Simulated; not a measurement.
# Band gap in an electric field: 1T-MgCl₂ bilayer, AA

Runs of 1T-MgCl₂ bilayer, AA, by PBE; each point is a run of its own.

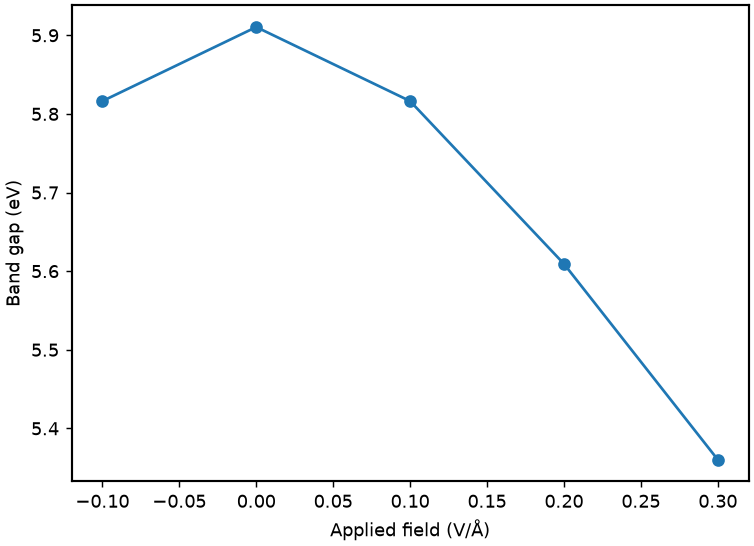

Without a field the gap is 5.91 eV; at 0.3 V/Å it is 5.36 eV.

Values given without a source come from calculations.

Measured cost of this study's runs, whether or not they are used above (PBE-D3(BJ), MgCl2, 6 atoms, k-mesh 18×18×1, cutoff 420 eV), all on 2 threads of Arm Neoverse N1, shared host:

| run | runs | wall time |
| --- | --- | --- |
| SCF, bands and DOS | 1 | 49 s |
| SCF and bands | 4 | 50 to 52 s each |
